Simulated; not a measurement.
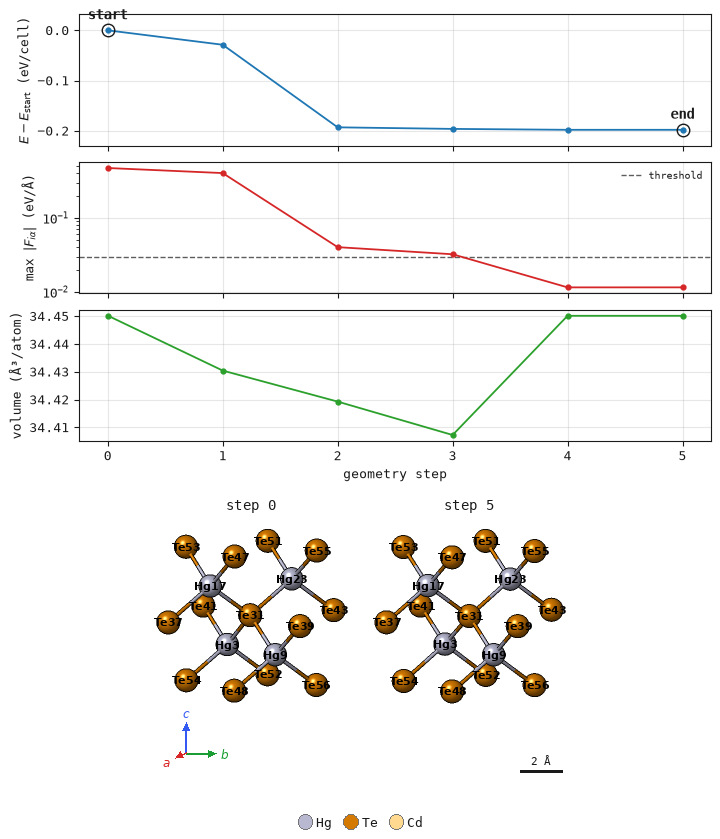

First and last geometry of a relaxation of solid Hg28Te32Cd4 (a generated structure), with the history of the run. The picture is a ball-and-stick view of the atoms within 5.0 Å of the atom that moves most (axes of the cell of the calculation), seen slightly off an axis.

Method: DFT, PBEsol, PAW, plane waves. Settings: plane-wave cutoff 420 eV; k-point mesh 1 × 1 × 1; mesh shifted by (0.25, 0.25, 0.25); no spin polarisation; cell relaxed at fixed shape; force threshold 0.03 eV/Å; at most 80 steps.

Q: What do the curves and the structures tell?

A: It converged. The energy falls by 0.198 eV per cell of the calculation in 5 geometry steps. The largest force component goes from 0.47 to 0.012 eV/Å. The pressure goes from 0.03 to −0.01 GPa. The largest move is that of Te31, 0.080 Å roughly along [−1 1 −1]. Largest moves by element: Te 0.080 Å, Cd 0.066 Å, Hg 0.053 Å. The cell doesn't change. Near-neighbour distances that change, for instance: Hg17–Te31 2.706 → 2.821 Å, Hg3–Te52 2.763 → 2.826 Å, Hg17–Te47 2.858 → 2.802 Å, Hg23–Te43 2.863 → 2.826 Å. Bond angles that change, for instance: Te31–Hg3–Te54 107.3° → 109.9°, Hg3–Te31–Hg23 107.4° → 109.5°, Hg3–Te31–Hg9 107.9° → 109.9°. The space group stays P1 (No. 1). Cost: 16 s on 1 × NVIDIA H100 80GB HBM3 with 4 threads of AMD EPYC 7R13 Processor, peak memory 1.8 GiB.

```json
{"step": "0", "E − E(0), meV/atom": "0.00", "largest force component, eV/Å": "0.4746", "pressure, GPa": "0.03", "volume, Å³/atom": "34.450"}
{"step": "1", "E − E(0), meV/atom": "-0.45", "largest force component, eV/Å": "0.4053", "pressure, GPa": "0.04", "volume, Å³/atom": "34.430"}
{"step": "2", "E − E(0), meV/atom": "-3.02", "largest force component, eV/Å": "0.0403", "pressure, GPa": "0.03", "volume, Å³/atom": "34.419"}
{"step": "3", "E − E(0), meV/atom": "-3.07", "largest force component, eV/Å": "0.0323", "pressure, GPa": "0.05", "volume, Å³/atom": "34.407"}
{"step": "4", "E − E(0), meV/atom": "-3.09", "largest force component, eV/Å": "0.0115", "pressure, GPa": "-0.01", "volume, Å³/atom": "34.450"}
{"step": "5", "E − E(0), meV/atom": "-3.09", "largest force component, eV/Å": "0.0115", "pressure, GPa": "-0.01", "volume, Å³/atom": "34.450"}
```
